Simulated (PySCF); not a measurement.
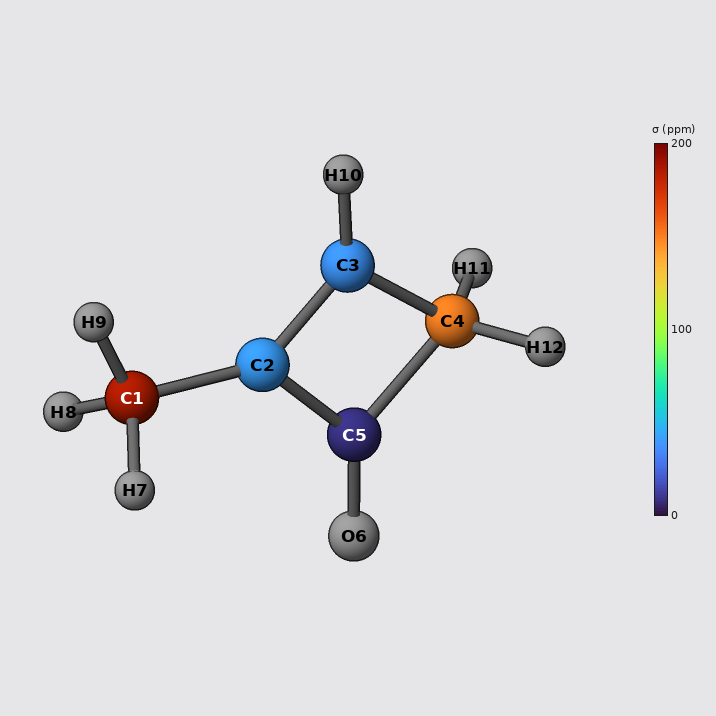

Atoms are coloured by their isotropic NMR shieldings (C only, the others grey). The computed structure is the end point of a PBE0-D3(BJ)/def2-SVP optimisation. No frequency run is at hand to confirm it as a minimum. Method: GIAO PBE0/def2-SVP NMR shielding, non-relativistic, gas phase (PySCF 2.14.0).

Which C atom is the most shielded (lowest chemical shift)?

C1 (182.8 ppm).

Which C atom is the least shielded (highest chemical shift)?

C5 (10.0 ppm).

How wide is the range of C shifts?

172.8 ppm.

Give the isotropic NMR shieldings of the C atoms atom by atom.

| atom | σ (ppm) |
| --- | --- |
| C1 | 182.8 |
| C2 | 41.8 |
| C3 | 39.8 |
| C4 | 148.8 |
| C5 | 10.0 |

Run time: the PBE0/def2-SVP NMR shielding run behind this (12 atoms in its input) took 7.9 s of wall time on one thread (processor not recorded).
